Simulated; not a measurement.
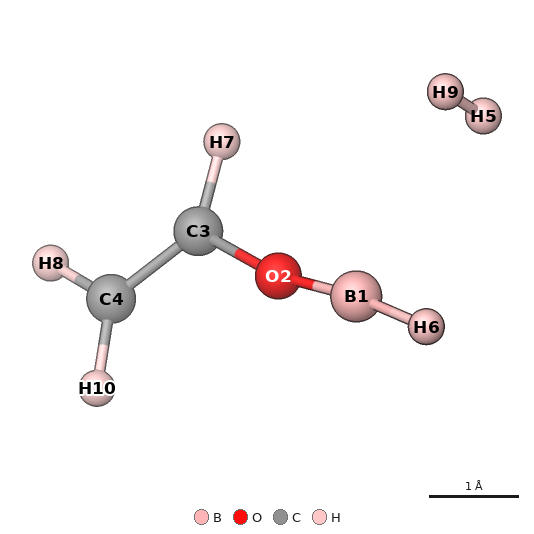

Orthographic view. Atoms fade into the background with distance from the viewer. Charge +1, singlet. The computed structure is the end point of a PBE0-D4/def2-TZVP optimisation. No frequency run is at hand to confirm it as a minimum.

List the bonded neighbours of every atom.

B1: O2, H6
O2: B1, C3
C3: O2, C4, H7
C4: C3, H8, H10
H5: H9
H6: B1
H7: C3
H8: C4
H9: H5
H10: C4

Run time: the PBE0-D4/def2-TZVP run behind this (10 atoms in its input) took 48 s on 2 threads of Arm Neoverse V2. The host was shared, so the time is rough. The program was a development build.
